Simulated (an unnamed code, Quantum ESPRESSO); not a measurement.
**Si3Os (Pm-3m): what goes wrong in a phonon run**

What do faulty inputs do to a phonon run on Si3Os (Pm-3m)?

Calculated with Quantum ESPRESSO 7.5; DFT LDA, scalar-relativistic, plane waves, JTH PAW pseudopotentials.

The structure was built from a prototype and need not be the compound's stable phase.

## 1. Set-up

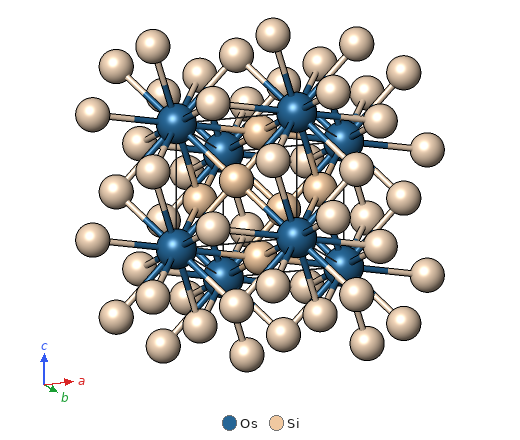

The starting structure, seen from a free direction (osmium blue, silicon light orange). Some periodic images of atoms are drawn too.

Structure file:

```cif
data_structure
_symmetry_space_group_name_H-M 'Pm-3m'
_symmetry_Int_Tables_number 221
_cell_length_a 3.7325
_cell_length_b 3.7325
_cell_length_c 3.7325
_cell_angle_alpha 90.000
_cell_angle_beta 90.000
_cell_angle_gamma 90.000
_cell_volume 52.00
loop_
_atom_site_label
_atom_site_type_symbol
_atom_site_symmetry_multiplicity
_atom_site_Wyckoff_symbol
_atom_site_fract_x
_atom_site_fract_y
_atom_site_fract_z
_atom_site_occupancy
Os1 Os 1 a 0.00000 0.00000 0.00000 1
Si1 Si 3 c 0.00000 0.50000 0.50000 1
```

## 2. Self-consistent run for the response

The response is built on this ground state, so it is converged far tighter than an energy would need. Occupations are smeared.

File scf.in:

```
 &control
    calculation='scf',
    prefix='x',
    outdir='./tmp',
    pseudo_dir='./pseudo',
    tprnfor=.true.,
    tstress=.true.,
 /
 &system
    ibrav=1,
    celldm(1)=7.05344256,
    nat=4,
    ntyp=2,
    ecutwfc=40.0,
    ecutrho=200.0,
    occupations='smearing',
    smearing='mv',
    degauss=0.02,
 /
 &electrons
    conv_thr=1.0d-12,
    mixing_beta=0.7,
    electron_maxstep=100,
 /
ATOMIC_SPECIES
 Os    190.2300  Os.upf
 Si     28.0850  Si.upf
ATOMIC_POSITIONS crystal
 Os     0.000000000   0.000000000   0.000000000
 Si     0.000000000   0.500000000   0.500000000
 Si     0.500000000   0.000000000   0.500000000
 Si     0.500000000   0.500000000   0.000000000
K_POINTS automatic
 10 10 10 0 0 0
```

The run is started by

```bash
$ OMP_NUM_THREADS=1 mpirun -n 4 pw.x -nk 4 -in scf.in > scf.out
```

Log:

```text
[banners, grids, parts of the stress and lines that vanish by symmetry left out]
Program PWSCF v.7.5
     file Os.upf: wavefunction(s)  6S 0S 0P 0P 5D 0D renormalized
     file Si.upf: wavefunction(s)  0S 0P renormalized
[...]
kinetic-energy cutoff     =      40.0000  Ry
     charge density cutoff     =     200.0000  Ry
     scf convergence threshold =      1.0E-12
[...]
Exchange-correlation= SLA PW NOGX NOGC
                           (   1   4   0   0   0   0   0)
[...]
48 Sym. Ops., with inversion, found
[...]
number of k points=    56  Marzari-Vanderbilt smearing, width (Ry)=  0.0200
[...]
End of self-consistent calculation
[...]
the Fermi energy is    14.3200 ev
!    total energy              =    -811.99801160 Ry
[...]
convergence has been achieved in  16 iterations
[...]
atom    1 type  1   force =     0.00000000    0.00000000    0.00000000
     atom    2 type  2   force =     0.00000000    0.00000000    0.00000000
     atom    3 type  2   force =     0.00000000    0.00000000    0.00000000
     atom    4 type  2   force =     0.00000000    0.00000000    0.00000000
     Total force =     0.000000     Total SCF correction =     0.000000
[...]
total   stress  (Ry/bohr**3)                   (kbar)     P=       -0.26
[...]
XML data file, charge density, pseudopotentials, collected wavefunctions

   JOB DONE.
```

Elapsed: 7.2 s, on 4 MPI ranks of Intel Xeon 6975P-C (Granite Rapids), shared host; 28 s of CPU time.

Read from the output:

```
volume per atom   : 13.00 Å³
pressure          : -0.02600 GPa
gap on the k-mesh : 0 eV
```

The cell stands at -0.026 GPa, close enough for phonons.

## 3. Zone-centre response

At q = 0 one unit cell holds all displacements; symmetry groups them into irreducible representations that are solved one by one. With smeared occupations no response to a homogeneous field can be asked.

File ph.in:

```
phonons
 &inputph
    prefix='x',
    outdir='./tmp',
    fildyn='g.dyn',
    tr2_ph=1.0d-18,
    alpha_mix(1)=0.4,
    nmix_ph=8,
 /
0.000000000000 0.000000000000 0.000000000000
```

The run is started by

```bash
$ OMP_NUM_THREADS=1 mpirun -n 4 ph.x -nk 4 -in ph.in > ph.out
```

Log:

```text
[banners, grids, parts of the stress and lines that vanish by symmetry left out]
[banner, memory and clock lines left out]
Program PHONON v.7.5

     ./tmp/x.save/

     file Os.upf: wavefunction(s)  6S 0S 0P 0P 5D 0D renormalized
     file Si.upf: wavefunction(s)  0S 0P renormalized

     IMPORTANT: XC functional enforced from input :
     Exchange-correlation= PW
                           (   1   4   0   0   0   0   0)
     Any further DFT definition will be discarded
     Please, verify this is what you really want

     G-vector sticks info

     Check: negative core charge=   -0.000004

     negative rho (up, down):  1.964E-02 0.000E+00
     Reading collected, re-writing distributed wavefunctions in ./tmp/

     Number and degeneracy of irreps per q-point
       N         xq(1)         xq(2)         xq(3)   N irreps
       1   0.000000000   0.000000000   0.000000000       4
        3   3   3   3

     Calculation of q =    0.0000000   0.0000000   0.0000000

     phonons

     bravais-lattice index     =            1
     lattice parameter (alat)  =       7.0534  a.u.
     unit-cell volume          =     350.9162 (a.u.)^3
     number of atoms/cell      =            4
     number of atomic types    =            2
     kinetic-energy cut-off    =      40.0000  Ry
     charge density cut-off    =     200.0000  Ry
     convergence threshold     =      1.0E-18
     beta                      =       0.4000
     number of iterations used =            8
     Exchange-correlation= PW
                           (   1   4   0   0   0   0   0)

     celldm(1)=    7.05344  celldm(2)=    0.00000  celldm(3)=    0.00000
     celldm(4)=    0.00000  celldm(5)=    0.00000  celldm(6)=    0.00000

     crystal axes: (cart. coord. in units of alat)
               a(1) = (  1.0000  0.0000  0.0000 )
               a(2) = (  0.0000  1.0000  0.0000 )
               a(3) = (  0.0000  0.0000  1.0000 )

     reciprocal axes: (cart. coord. in units 2 pi/alat)
               b(1) = (  1.0000  0.0000  0.0000 )
               b(2) = (  0.0000  1.0000  0.0000 )
               b(3) = (  0.0000  0.0000  1.0000 )

     Atoms inside the unit cell:

     Cartesian axes

     site n.  atom      mass           positions (alat units)
        1  Os    190.2300   tau(    1) = (    0.00000    0.00000    0.00000  )
        2  Si     28.0850   tau(    2) = (    0.00000    0.50000    0.50000  )
        3  Si     28.0850   tau(    3) = (    0.50000    0.00000    0.50000  )
        4  Si     28.0850   tau(    4) = (    0.50000    0.50000    0.00000  )

     Computing dynamical matrix for
                    q = (   0.0000000   0.0000000   0.0000000 )

     49 Sym.Ops. (with q -> -q+G )

     G cutoff =  252.0418  (  16831 G-vectors)     FFT grid: ( 32, 32, 32)
     G cutoff =  201.6334  (  11981 G-vectors)  smooth grid: ( 30, 30, 30)

     number of k points=    56  Marzari-Vanderbilt smearing, width (Ry)=  0.0200
                       cart. coord. in units 2pi/alat
        k(    1) = (   0.0000000   0.0000000   0.0000000), wk =   0.0020000
        k(    2) = (   0.0000000   0.0000000   0.1000000), wk =   0.0120000
        k(    3) = (   0.0000000   0.0000000   0.2000000), wk =   0.0120000
        [... further k-points left out ...]

     PseudoPot. # 1 for Os read from file:
     ./pseudo/Os.upf
     Pseudo is Projector augmented-wave + core cor, Zval =  8.0
     Shape of augmentation charge: SINC**2
     Using radial grid of 1124 points,  6 beta functions with:
                l(1) =   0
                l(2) =   0
                l(3) =   1
                l(4) =   1
                l(5) =   2
                l(6) =   2
     Q(r) pseudized with 0 coefficients

     PseudoPot. # 2 for Si read from file:
     ./pseudo/Si.upf
     Pseudo is Projector augmented-wave + core cor, Zval =  4.0
     Shape of augmentation charge: BESSEL
     Using radial grid of  988 points,  4 beta functions with:
                l(1) =   0
                l(2) =   0
                l(3) =   1
                l(4) =   1
     Q(r) pseudized with 0 coefficients

     Mode symmetry, O_h (m-3m)  point group:

     Atomic displacements:
     There are    4 irreducible representations

     Representation     1      3 modes -  To be done

     Representation     2      3 modes -  To be done

     Representation     3      3 modes -  To be done

     Representation     4      3 modes -  To be done

     Alpha used in Ewald sum =   2.0000

     negative rho (up, down):  1.964E-02 0.000E+00

     Representation #   1 modes #   1   2   3

     Self-consistent Calculation
      iter #   1   av.it.:   5.8
      thresh= 1.000E-02 alpha_mix =  0.400 |ddv_scf|^2 =  3.149E-07
      iter #   2   av.it.:  14.8
      thresh= 5.612E-05 alpha_mix =  0.400 |ddv_scf|^2 =  3.809E-09
      iter #   3   av.it.:  14.0
      thresh= 6.172E-06 alpha_mix =  0.400 |ddv_scf|^2 =  1.231E-09
      iter #   4   av.it.:  14.9
      thresh= 3.508E-06 alpha_mix =  0.400 |ddv_scf|^2 =  6.927E-12
      iter #   5   av.it.:  15.6
      thresh= 2.632E-07 alpha_mix =  0.400 |ddv_scf|^2 =  9.432E-14
      iter #   6   av.it.:  14.9
      thresh= 3.071E-08 alpha_mix =  0.400 |ddv_scf|^2 =  1.628E-14
      iter #   7   av.it.:  15.0
      thresh= 1.276E-08 alpha_mix =  0.400 |ddv_scf|^2 =  3.716E-16
      iter #   8   av.it.:  15.4
      thresh= 1.928E-09 alpha_mix =  0.400 |ddv_scf|^2 =  7.131E-18
      iter #   9   av.it.:  15.0
      thresh= 2.670E-10 alpha_mix =  0.400 |ddv_scf|^2 =  1.390E-19

     End of self-consistent calculation

     Convergence has been achieved

     Representation #   2 modes #   4   5   6

     Self-consistent Calculation
      iter #   1   av.it.:   4.7
      thresh= 1.000E-02 alpha_mix =  0.400 |ddv_scf|^2 =  6.971E-08
      iter #   2   av.it.:  14.0
      thresh= 2.640E-05 alpha_mix =  0.400 |ddv_scf|^2 =  3.723E-09
      iter #   3   av.it.:  13.5
      thresh= 6.102E-06 alpha_mix =  0.400 |ddv_scf|^2 =  1.076E-09
      iter #   4   av.it.:  14.3
      thresh= 3.280E-06 alpha_mix =  0.400 |ddv_scf|^2 =  1.414E-11
      iter #   5   av.it.:  14.7
      thresh= 3.760E-07 alpha_mix =  0.400 |ddv_scf|^2 =  2.969E-13
[...]
End of self-consistent calculation

     Convergence has been achieved

     Representation #   3 modes #   7   8   9

     Self-consistent Calculation
[...]
End of self-consistent calculation

     Convergence has been achieved

     Representation #   4 modes #  10  11  12

     Self-consistent Calculation
[...]
iter #   2   av.it.:  14.0
      thresh= 1.117E-05 alpha_mix =  0.400 |ddv_scf|^2 =  3.746E-09
      iter #   3   av.it.:  14.6
      thresh= 6.120E-06 alpha_mix =  0.400 |ddv_scf|^2 =  1.088E-10
      iter #   4   av.it.:  14.6
      thresh= 1.043E-06 alpha_mix =  0.400 |ddv_scf|^2 =  7.678E-13
      iter #   5   av.it.:  13.7
      thresh= 8.762E-08 alpha_mix =  0.400 |ddv_scf|^2 =  2.521E-13
      iter #   6   av.it.:  14.7
      thresh= 5.021E-08 alpha_mix =  0.400 |ddv_scf|^2 =  3.156E-16
      iter #   7   av.it.:  14.6
      thresh= 1.776E-09 alpha_mix =  0.400 |ddv_scf|^2 =  2.908E-17
      iter #   8   av.it.:  14.5
      thresh= 5.393E-10 alpha_mix =  0.400 |ddv_scf|^2 =  7.036E-20

     End of self-consistent calculation

     Convergence has been achieved

     Number of q in the star =    1
     List of q in the star:
          1   0.000000000   0.000000000   0.000000000

     Diagonalizing the dynamical matrix

     q = (    0.000000000   0.000000000   0.000000000 )

 **************************************************************************
     freq (    1) =      -3.776760 [THz] =    -125.979138 [cm-1]
     freq (    2) =      -3.776760 [THz] =    -125.979138 [cm-1]
     freq (    3) =      -3.776760 [THz] =    -125.979138 [cm-1]
     freq (    4) =      -0.107195 [THz] =      -3.575628 [cm-1]
     freq (    5) =      -0.107195 [THz] =      -3.575628 [cm-1]
     freq (    6) =      -0.107195 [THz] =      -3.575628 [cm-1]
     freq (    7) =       4.106599 [THz] =     136.981395 [cm-1]
     freq (    8) =       4.106599 [THz] =     136.981395 [cm-1]
     freq (    9) =       4.106599 [THz] =     136.981395 [cm-1]
     freq (   10) =       8.949041 [THz] =     298.507870 [cm-1]
     freq (   11) =       8.949041 [THz] =     298.507870 [cm-1]
     freq (   12) =       8.949041 [THz] =     298.507870 [cm-1]
 **************************************************************************

     Mode symmetry, O_h (m-3m)  point group:

     freq (   1-   3) =       -126.0  [cm-1]   --> T_1u G_15  G_4- I
     freq (   4-   6) =         -3.6  [cm-1]   --> T_1u G_15  G_4- I
     freq (   7-   9) =        137.0  [cm-1]   --> T_2u G_25  G_5-
     freq (  10-  12) =        298.5  [cm-1]   --> T_1u G_15  G_4- I
```

Wall time 84 s (4 MPI ranks); 5.6 min of CPU time.

Numbers from this step:

```yaml
largest_acoustic_frequency_at_the_zone_centre_before_the_sum_rule: -3.58 cm⁻¹
highest_optical_zone_centre_mode_no_lo_to_term: 298.5 cm⁻¹
lowest_optical_zone_centre_mode: -126.0 cm⁻¹
```

The acoustic modes at Γ come out as far as 3.6 cm⁻¹ from zero, where they should vanish, a small numerical error. The lowest optical mode is imaginary, 126i cm⁻¹, an instability at this level and on this k mesh.

## 4. Linear response at Γ: ldisp without a mesh

A fault is put into the input on purpose.

It starts from a fresh copy of the ground state of step 2.

Changes to ph.in since step 3:

```diff
@@ -4,3 +4,3 @@
     outdir='./tmp',
-    fildyn='g.dyn',
+    fildyn='b.dyn',
     tr2_ph=1.0d-18,
@@ -8,2 +8,3 @@
     nmix_ph=8,
+    ldisp=.true.,
  /
```

Log:

```text
[banner, memory and clock lines left out]
Program PHONON v.7.5

     ./tmp/x.save/

     file Os.upf: wavefunction(s)  6S 0S 0P 0P 5D 0D renormalized
     file Si.upf: wavefunction(s)  0S 0P renormalized

     IMPORTANT: XC functional enforced from input :
     Exchange-correlation= PW
                           (   1   4   0   0   0   0   0)
     Any further DFT definition will be discarded
     Please, verify this is what you really want

     G-vector sticks info

     Check: negative core charge=   -0.000004

     negative rho (up, down):  1.964E-02 0.000E+00
     Reading collected, re-writing distributed wavefunctions in ./tmp/

 %%%%%%%%%%%%%%%%%%%%%%%%%%%%%%%%%%%%%%%%%%%%%%%%%%%%%%%%%%%%%%%%%%%%%%%%%%%%%%
     Error in routine phq_readin (1):
     nq1, nq2, and nq3 must be greater than 0
 %%%%%%%%%%%%%%%%%%%%%%%%%%%%%%%%%%%%%%%%%%%%%%%%%%%%%%%%%%%%%%%%%%%%%%%%%%%%%%

     stopping ...
```

The job ended after 1.2 s (4 MPI ranks).

The program refused the input: “Error in routine phq_readin (1): nq1, nq2, and nq3 must be greater than 0”.

The fault: ldisp without a mesh.

ldisp needs nq1, nq2 and nq3.

## 5. Outcome

```
Ldisp without a mesh (ph.x) : refused: Error in routine phq_readin (1): nq1, nq2, and nq3 must be greater than 0
```

In words: An error message ends the chain for ldisp without a mesh.

[Host names and launcher messages were left out of these logs when they were recorded.]

[Logs are printed without paths, hosts, clocks, repeated set-up lines and the standing remarks that a program may print on its own settings, such as how far it seeks lower states.]

[Hosts, paths, dates, database ids (printed as entryN), source tags and the programs' standing remarks are cut or masked in the printed files.]
